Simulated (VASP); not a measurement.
# H4C (amorphous cell): what the fields show

```
C H
1.0
     7.46383    0.00000    0.00000
     0.00000    7.46383    0.00000
     0.00000    0.00000    7.46383
C H
6 24
Direct
  0.54832 0.58335 0.15825
  0.97984 0.40935 0.81904
  0.82372 0.91777 0.89154
  0.90679 0.98216 0.34127
  0.42349 0.81336 0.55919
  0.32396 0.12993 0.03483
  0.69331 0.59076 0.14287
  0.51214 0.61753 0.29550
  0.50306 0.44782 0.12830
  0.48477 0.67731 0.06634
  0.86380 0.37155 0.89916
  0.93572 0.45193 0.68655
  0.06939 0.29478 0.80602
  0.05046 0.51913 0.88443
  0.96239 0.95000 0.92389
  0.77676 0.81112 0.97949
  0.81515 0.87362 0.75265
  0.74059 0.03633 0.91014
  0.95868 0.93922 0.47080
  0.78069 0.05318 0.36048
  0.88444 0.86532 0.25664
  0.00336 0.07093 0.27717
  0.50189 0.85827 0.67386
  0.29229 0.87733 0.56189
  0.40709 0.66841 0.56522
  0.49269 0.84942 0.43580
  0.39153 0.22152 0.94340
  0.36910 0.15532 0.17133
  0.35552 0.99225 0.99795
  0.17967 0.15065 0.02664
```

Level of theory: VASP, Kohn-Sham DFT of a periodic cell, PBE with D3(BJ), VASP PAW PBE potentials, recommended.

In a PAW calculation such maps are meaningful between the atoms, not at the nuclei.

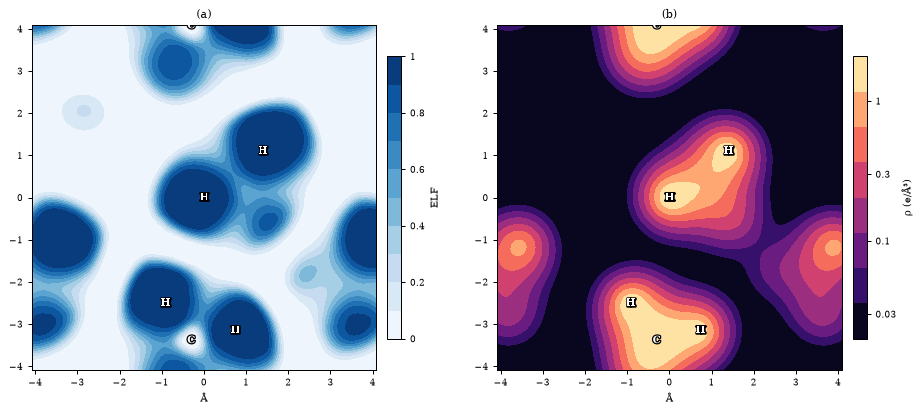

Figure 1. (a) electron localisation function; (b) valence pseudo-density on the (001) plane of the calculation cell.

Question: Interpret the plot.

Answer:
- The plane passes through C and H nuclei.
- Atoms just off the plane (C, 0.6 Å away and H, 0.3 Å away) can leave unmarked features too.
- C–H (1.09 Å): the density is about 1.9 e/Å³ at the midpoint; the ELF climbs to about 1 towards the hydrogen, as it does in any bond to H; a covalent bond by its length.
- The density dies away to nearly zero in the voids.

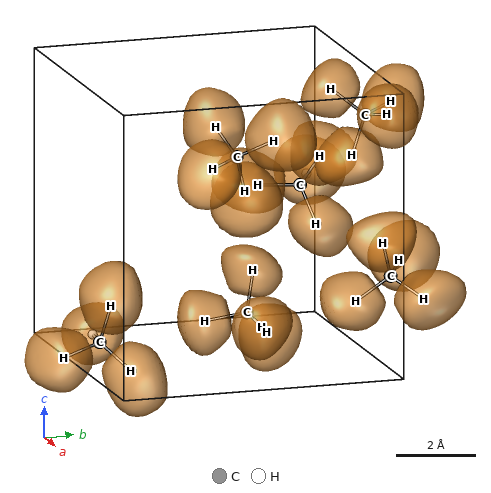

Figure 2. Isosurface of the ELF at 0.75 (orange), seen slightly off an axis. Core shells and regions of very low density are left out. Sticks mark near contacts.

Question: What do the ELF domains correspond to?

Answer: The surface consists of 24 regions around hydrogen nuclei, counted in one cell of 30 atoms. Regions shared between cells count once.

Question: Metal or insulator at this level of theory?

Answer: It is gapped, with a Kohn–Sham gap of 7.2 eV at the Γ point, the only k-point used.

Timing: the PBE+D3(BJ) single point behind this (30 atoms in its input) needed 40 s (wall time) on one MPI rank of Intel Xeon Platinum 8488C (Sapphire Rapids). Launch command: `mpirun -np 1 vasp_gam > vasp.out`. The host was shared with other jobs.
